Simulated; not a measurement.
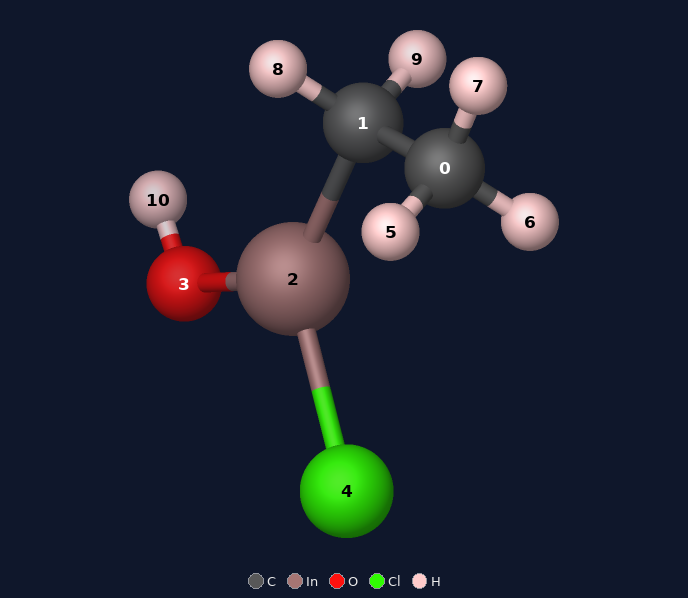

The structure as it stands in the input. Atoms are numbered from 0, in the order of the input.

Input:

```yaml
crystal:
  periodic: [false, false, false]
  atoms:
    - {symbol: C, position_ang: [-0.930671, 0.585203, 1.331099]}
    - {symbol: C, position_ang: [0.278583, -0.160796, 0.790265]}
    - {symbol: In, position_ang: [0.337724, -0.228051, -1.356520]}
    - {symbol: O, position_ang: [1.619554, -1.023691, -2.636611]}
    - {symbol: Cl, position_ang: [-1.372260, 0.792317, -2.576097]}
    - {symbol: H, position_ang: [-0.955143, 1.623004, 0.993254]}
    - {symbol: H, position_ang: [-1.869045, 0.125406, 1.015177]}
    - {symbol: H, position_ang: [-0.920327, 0.594952, 2.425507]}
    - {symbol: H, position_ang: [1.216715, 0.298639, 1.111166]}
    - {symbol: H, position_ang: [0.302821, -1.198219, 1.132786]}
    - {symbol: H, position_ang: [2.357352, -1.465763, -2.209624]}
basis:
  gaussian: {orbitals: def2-SVP}
hamiltonian: {xc: {name: PBE}}
md: {timestep: 2 fs, n_steps: 20, ensemble: nvt_langevin, temperature: 1500, initial_velocities: maxwell_boltzmann, friction: 0.01, seed: 756}
```

Command:

```sh
dft run in.yaml --threads 4 --pin off --events-out ev --progress --plain --max-ram 10444MiB
```

Result (its end):

```
mean field -21898.46691029 eV, -804.7538156391 hartree, gradient 2.7e-5 eV, S^2 0.000000; 1 other end points of the search recorded, 0 dependent functions left out
the calculation of the forces begins
reference -21898.46695910 eV, -804.7538174329 hartree; 32, 32 occupied and 84, 84 virtual orbitals, 1318 factors
md step    20: t =    40.00 fs  T =   947.0 K  F+E_penalty+E_count = -21898.46691029 eV  E_kin = 1.346491 eV  (30 SCF iters)
Total energy: -21898.46695910 eV, -804.7538174329 hartree
Atom 0 at    -1.008887     0.239139     1.410426 Å, force    -1.353549     4.664485     3.682858 eV/Å
Atom 1 at     0.164247    -0.337907     0.755023 Å, force     1.010899    -1.995702     1.229719 eV/Å
Atom 2 at     0.132467    -0.343150    -1.393596 Å, force     1.472157    -0.102180    -0.324464 eV/Å
Atom 3 at     1.910442    -0.759403    -2.436184 Å, force    -1.346489     0.852579     0.040308 eV/Å
Atom 4 at    -1.345468     0.801177    -2.769587 Å, force    -0.505628     0.255217    -0.353377 eV/Å
Atom 5 at    -1.119125     1.510140     1.385253 Å, force     0.876988    -2.903757     0.060515 eV/Å
Atom 6 at    -1.983671     0.087508     1.028350 Å, force    -1.561921    -1.095689    -1.031470 eV/Å
Atom 7 at    -1.162059     0.008317     2.587338 Å, force     0.679604     0.312277    -2.153131 eV/Å
Atom 8 at     1.097977     0.169250     1.051850 Å, force     0.209946     0.395298    -0.256806 eV/Å
Atom 9 at     0.336977    -1.357184     1.273094 Å, force    -0.167703     0.630140    -1.227474 eV/Å
Atom 10 at     2.106406    -1.592188    -2.004923 Å, force     0.685697    -1.012668     0.333322 eV/Å
Dipole moment:    -0.046422    -0.423878     0.777078 e Å
```

The calculation finished and met its thresholds.

The run behind this (11 atoms in its input) took 24 s of wall time on 4 threads of AMD EPYC 7B13. The host was shared, so the time is rough. The program was a development build.
